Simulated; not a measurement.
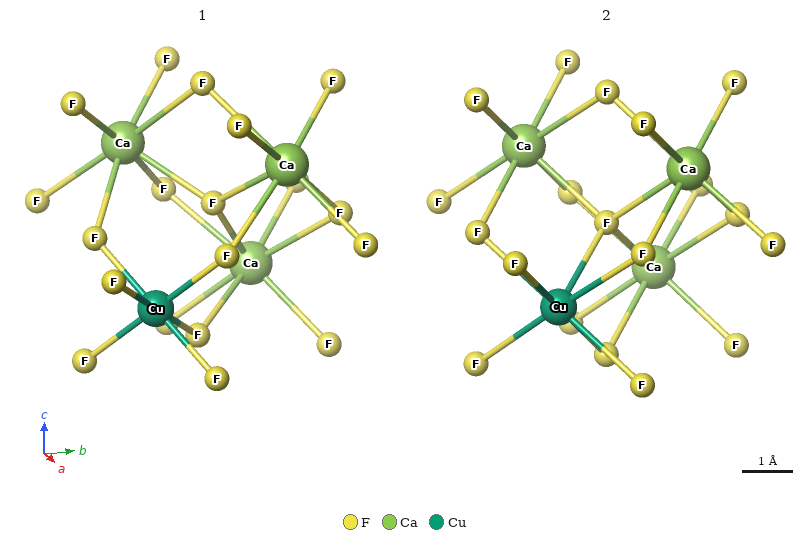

Two geometries of a defect cell of composition F64Ca31Cu (cell charge +1), drawn at one scale. One is the start of a relaxation, the other its converged end. A ball-and-stick model of the atoms within 4.2 Å of the atom that moves most (axes of the cell of the calculation (origin shifted)), seen slightly off an axis.

These are results of DFT, PBEsol, PAW, plane waves, not measurements. (plane-wave cutoff 420 eV; k-point mesh 1 × 1 × 1; mesh shifted by (0.25, 0.25, 0.25); collinear spin; atoms relaxed in a fixed cell; force threshold 0.03 eV/Å; at most 80 steps)

> Which one is relaxed?

Structure 1 is the relaxed one. The largest move is that of an F atom, 0.54 Å along [−1 1 1]. Largest moves by element: F 0.54 Å, Ca 0.13 Å, Cu 0.07 Å. The cell doesn't change. Among the contacts that change: Cu–F 2.376 → 2.901 Å, Cu–F 2.401 → 1.964 Å, Cu–F 2.380 → 1.967 Å, Cu–F 2.354 → 1.965 Å. Among the angles between lasting bonds that change: F–Cu–F 111.7° → 101.5°, F–Cu–F 111.1° → 101.7°, F–Cu–F 110.8° → 101.4°. The energy falls by 1.820 eV per cell of the calculation in 8 geometry steps. Largest force component: 0.65 eV/Å at the start, 0.021 eV/Å at the end. The run took 25 s on 1 × NVIDIA H100 80GB HBM3 with 4 threads of AMD EPYC 7R13 Processor, peak memory 1.5 GiB.

Limits of the set-up: the cell is charged, on a uniform background, and energies carry no finite-size correction.
